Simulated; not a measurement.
# Work function of Ir(110)-(1x2) missing row

A slab of Ir(110)-(1x2) missing row between vacuum on both sides (PBE-D3(BJ), 8 × 22 k-points in the plane). The curve is the electrostatic potential energy of an electron, averaged over planes parallel to the surface; zero is the Fermi level.

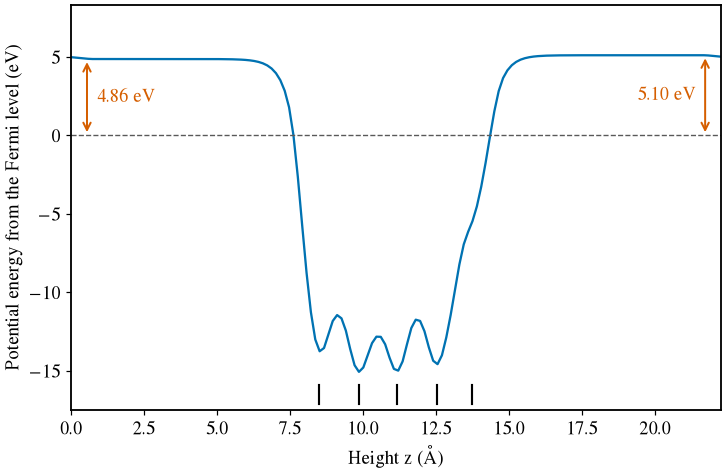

Away from the slab the potential is flat, and its height above the Fermi level is the work function: 5.10 eV on the upper face and 4.86 eV on the lower one. The difference of 0.24 eV is the step that the slab's dipole makes between its two sides. The ticks at the foot mark the five atomic layers, 5.2 Å from the first to the last. Rows are missing on the upper face alone. Near the atoms the curve depends on how their cores are smoothed; only its flat parts count here. With so few layers the work function can still change by about a tenth of an eV as the slab grows.

Unless a measurement is named, the values are calculated.

The run (SCF and DOS, PBE-D3(BJ), Ir, 9 atoms, k-mesh 8×22×1, cutoff 420 eV) took 58 s on 4 threads of Intel Xeon 6975P-C (Granite Rapids), shared host.
